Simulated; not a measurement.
# Single-point calculation of Sb₂Si

System: Sb₂Si (Pnnm, 6 atoms in the cell).
Method: DFT PBE, scalar-relativistic, plane waves, PAW, no spin polarisation.

The structure was built on a prototype by a generator; it need not be a known phase. It belongs to a series of runs on one base structure; here: CaCl2 type (Pnnm, No. 58). Figures and captions count atoms from 1; the log counts them from 0 in places.

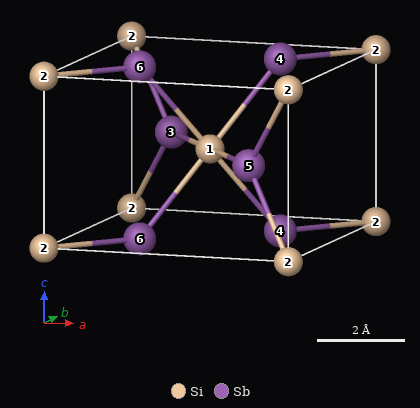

**Figure 1.** The structure as given in the input (ball-and-stick view of the cell of the calculation, seen slightly off an axis; atoms are numbered from 1 in the order of the input). Near neighbours in the crystal (not all of them lie inside the picture): Si has 6 Sb at 2.59 to 2.65 Å; Sb has 3 Si at 2.59 to 2.65 Å.

The input
```yaml
crystal:
  lattice:
    - [5.9857362617, 0.0, 0.0]
    - [0.0, 6.1679942569, 0.0]
    - [0.0, 0.0, 4.0288609454]
  atoms:
    - { symbol: Si, position: [0.5, 0.5, 0.5] }
    - { symbol: Si, position: [0.0, 0.0, 0.0] }
    - { symbol: Sb, position: [0.225, 0.825, 0.5] }
    - { symbol: Sb, position: [0.725, 0.675, 0.0] }
    - { symbol: Sb, position: [0.775, 0.175, 0.5] }
    - { symbol: Sb, position: [0.275, 0.325, 0.0] }
basis:
  ecutwfc: 420
kpoints:
  mp_grid: { grid: [4, 4, 4] }
hamiltonian:
  xc: pbe
scf:
  occupations: { method: gaussian, width: 0.1 }
  lower_state_search: "off"
output:
  forces: true
  stress: true
  eigenvalues: true
```

Machine: 1 thread of Intel Xeon (Granite Rapids), 192 GiB of memory available, shared host.

Run as:
```bash
dft run input.yaml --threads 1 --pin off --max-ram 2560MiB --backend cpu --events-out ev --progress --plain --runs-dir out
```

Output
```
Engine: dft, x86_64-unknown-linux-gnu
Pseudopotentials: kind: paw
Pseudopotential: Si, paw, valence charge 4, recommended cutoff 420 eV (normal), Si.paw
Pseudopotential: Sb, paw, valence charge 15, recommended cutoff 420 eV (normal), Sb.paw
Functional definition: PBE
  parameter kappa = 0.804
  parameter beta = 0.06672455060314922
  exchange = pbe_x(kappa = kappa, mu = beta*pi^2/3)
  correlation = pbe_c(beta = beta)
Crystal: 6 atoms, lattice volume = 148.745 Å³
Basis set: ecut = 420 eV, 2905 PW (Γ), exchange–correlation on 90×90×54 points (8 copies of the dense FFT grid, shifted against one another)
Bands: 41, of which v1, the nominal top of the filled ones, is band 34 counted from 1 (33 counted from 0)
Symmetry: 8 space group operations
Space group: Pnnm (ITA 58), of the structure as read, at distance tolerance 5.3e-5 Å
k-points: 27 of 64
Non-local potential: Si, projectors of the file, l = 0: 2, l = 1: 2, l = 2: 2
Non-local potential: Sb, projectors of the file, l = 0: 2, l = 1: 2, l = 2: 2, l = 3: 2
PAW form: soft (Blöchl's): semilocal exchange-correlation on the pseudo side does not see the compensation charge
PAW one-centre angular grid: Si, 110 points (default); XC on 64 Gauss nodes
PAW one-centre angular grid: Sb, 590 points (default); XC on 64 Gauss nodes
Initial density: superposition of atomic densities (neutral atoms: chi_scale 0, normalization atom), corrected by the library's trained network
Initial wavefunctions: pseudopotential atomic-orbital guess
Functional: x = pbe(κ = 0.804, μ = 0.2195149727645171), c = pbe(β = 0.06672455060314922)
SCF iter   1: F=—  HF=-27206.313284 eV  |F-HF|=—  |Δ(HF+E_count)|=         —  Δρ=2.72e-3  dr2=1.35e-2  ethr=1.77e-3  ⟨swp⟩=8.0  Hψ=4868  notcnv=0
preconditioner: auto → Kerker (q_TF=auto, 2.395 Å⁻¹)  [metal: Δε(μ)=0.045 eV  Ē_g=7.671 eV  σ=0.100 eV  W_gap=0.25  n_scr=38 (ndim 8)  ℏωp=16.1 eV  f_vac=0.000  D(μ)=4.88/eV (n_scr^D=38)]
SCF iter   2: F=—  HF=-27206.309651 eV  |F-HF|=—  |Δ(HF+E_count)|=   3.63e-3  Δρ=1.59e-3  dr2=4.25e-3  ethr=1.99e-5  ⟨swp⟩=2.0  Hψ=2116  notcnv=0
SCF iter   3: F=—  HF=-27206.309307 eV  |F-HF|=—  |Δ(HF+E_count)|=   3.45e-4  Δρ=5.90e-4  dr2=5.09e-4  ethr=6.25e-6  ⟨swp⟩=3.0  Hψ=2076  notcnv=0
SCF iter   4: F=—  HF=-27206.309153 eV  |F-HF|=—  |Δ(HF+E_count)|=   1.53e-4  Δρ=2.32e-4  dr2=5.65e-5  ethr=7.49e-7  ⟨swp⟩=3.0  Hψ=2084  notcnv=0
SCF iter   5: F=—  HF=-27206.309128 eV  |F-HF|=—  |Δ(HF+E_count)|=   2.56e-5  Δρ=4.32e-5  dr2=3.12e-6  ethr=8.31e-8  ⟨swp⟩=2.0  Hψ=1998  notcnv=0
SCF iter   6: F=—  HF=-27206.309128 eV  |F-HF|=—  |Δ(HF+E_count)|=   2.96e-7  Δρ=1.74e-5  dr2=4.91e-7  ethr=4.58e-9  ⟨swp⟩=2.0  Hψ=1443  notcnv=0
SCF iter   7: F=-27206.309128 eV  HF=-27206.309128 eV  |F-HF|=2.68e-9  |Δ(HF+E_count)|=   5.30e-8  Δρ=3.70e-6  dr2=2.77e-8  ethr=1.47e-10  ⟨swp⟩=10.2  Hψ=4781  notcnv=0
SCF 1 converged in 7 iterations: F = -27206.309128 eV  dr2 = 2.77e-8
  greatest PAW one-centre occupation: 0.996 electrons in one spin orbital (limit 2), on the Sb atom at site 5 (counted from 0), in its partial waves of l = 2
```

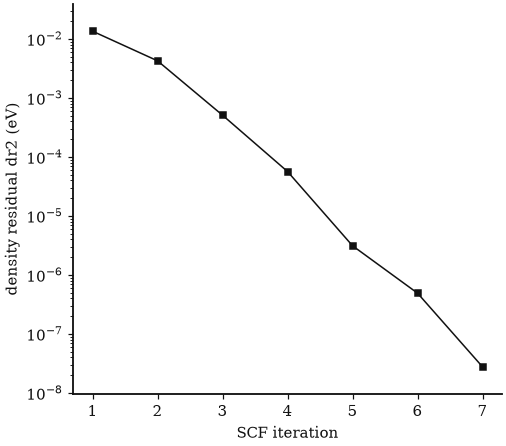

**Figure 2.** Convergence of the self-consistent field: density residual dr2 against the SCF iteration. The residual falls at every step.

```
SCF converged after 7 iterations
Free energy (F): -27206.309128 eV
Harris-Foulkes:  -27206.309128 eV  (|F-HF|=2.68e-9)
Internal energy: -27206.284599 eV  (E = F + TS)
E sigma→0 (E₀):  -27206.296863 eV
Entropy (-TS):   -0.024530 eV (-4.088 meV/atom)
Fermi energy:    10.157533 eV
--- Per-component energies (eV) ---
  E_band       = -631.570983
  E_kinetic    = 915.355348
  E_local      = -6482.480163  (includes V_loc(G=0)·N_el)
  E_nonlocal   = 1501.434273
  E_hartree    = 2949.918963
  E_xc         = -666.812107
  E_vxc        = -482.134114  (∫ρ·V_xc dr)
  E_paw        = -19327.282171  (= ΣΔE_a)
  E_vpaw       = -1983.593751  (= ΣTr[D̂ρ^β])
  E_aug_tail   = 0.000007  (compensation charges beyond the density's cutoff)
  E_ewald      = -6096.418750
  E_smearing   = -0.024530  (= −TS)
  E_closure    = 0.000000  (closes the sum)
  Σ components = -27206.309128   (vs F -27206.309128, Δ=0.00e0)
--- Forces (eV/Å), atoms counted from 1 ---
  atom   1  Si     0.00000000     0.00000000    -0.00000000
  atom   2  Si    -0.00000000    -0.00000000     0.00000000
  atom   3  Sb     0.37145066     0.11536893    -0.00000000
  atom   4  Sb     0.37145066    -0.11536893    -0.00000000
  atom   5  Sb    -0.37145066    -0.11536893     0.00000000
  atom   6  Sb    -0.37145066     0.11536893     0.00000000
  max |Σ_I F_I| component: 2.78e-17 eV/Å
--- Stress (GPa, compression-positive) ---
        5.634024       0.000000      -0.000000
        0.000000       8.573752      -0.000000
       -0.000000      -0.000000       5.694306
  P = ⅓ Tr σ = 6.6340 GPa (66.340 kbar)
--- Band table (eV; the first three rows and the last of 27) ---
  k-point 0: bands = ["-19.0701", "-19.0645", "-19.0621", "-19.0452", "-19.0443", "-19.0409", "-19.0404", "-19.0396", "-19.0341", "-19.0330", "-19.0324", "-19.0300", "-19.0295", "-19.0267", "-19.0264", "-19.0261", "-19.0175", "-19.0126", "-19.0035", "-19.0028", "-3.1058", "-0.3520", "0.3486", "0.3778", "2.7359", "5.5166", "5.8656", "5.9358", "6.1798", "6.9695", "8.4466", "9.1836", "10.0037", "10.0903", "10.2584", "11.5133", "11.6142", "12.4067", "12.8396", "12.9231", "14.0410"]
  k-point 1: bands = ["-19.0731", "-19.0630", "-19.0571", "-19.0458", "-19.0439", "-19.0380", "-19.0376", "-19.0371", "-19.0339", "-19.0333", "-19.0311", "-19.0285", "-19.0284", "-19.0250", "-19.0229", "-19.0226", "-19.0180", "-19.0177", "-19.0079", "-19.0068", "-2.5546", "0.2327", "0.7057", "0.7281", "1.3796", "4.8127", "5.9000", "6.0008", "6.1801", "6.6436", "7.3072", "7.5671", "7.7033", "10.4544", "10.7085", "10.9012", "10.9093", "12.8893", "13.2433", "13.9639", "14.5175"]
  k-point 2: bands = ["-19.0696", "-19.0696", "-19.0463", "-19.0463", "-19.0449", "-19.0449", "-19.0331", "-19.0331", "-19.0316", "-19.0316", "-19.0309", "-19.0309", "-19.0238", "-19.0238", "-19.0193", "-19.0193", "-19.0160", "-19.0160", "-19.0150", "-19.0150", "-0.9553", "-0.9553", "1.1955", "1.1955", "2.0091", "2.0091", "5.5528", "5.5528", "7.0275", "7.0275", "7.3906", "7.3906", "8.2823", "8.2823", "9.0194", "9.0194", "10.6282", "10.6282", "15.9335", "15.9335", "17.0333"]
  k-point 26: bands = ["-19.0677", "-19.0677", "-19.0547", "-19.0547", "-19.0467", "-19.0467", "-19.0394", "-19.0394", "-19.0358", "-19.0358", "-19.0287", "-19.0287", "-19.0220", "-19.0220", "-19.0200", "-19.0200", "-19.0107", "-19.0107", "-19.0049", "-19.0049", "-0.3986", "-0.3986", "0.8073", "0.8073", "1.2964", "1.2964", "4.6074", "4.6074", "7.7294", "7.7294", "8.1900", "8.1900", "9.6947", "9.6947", "10.5780", "10.5780", "11.0553", "11.0553", "13.5655", "13.5655", "14.6481"]
```

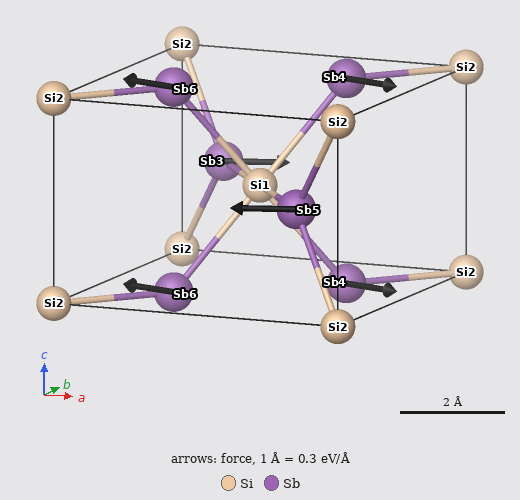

**Figure 3.** Forces on the atoms as black arrows (ball-and-stick view of the cell of the calculation, seen slightly off an axis; atoms are numbered from 1 in the order of the input). The largest act on all 4 Sb atoms (0.39 eV/Å). The geometry is not a stationary point of this energy.

Summary

- outcome: converged
- space group (tolerance 0.01 Å): Pnnm (58)
- electrons treated: 68
- free energy: −27206.3091 eV
- Fermi energy: 10.158 eV
- gap on the k-point mesh: none (metallic)
- pressure: 6.63 GPa
- largest force (length of the vector): 0.389 eV/Å
- wall time: 5.9 s
- peak memory: 0.47 GiB

Notes

The cell is under a pressure of 6.6 GPa at this level, so it is not at its equilibrium volume.
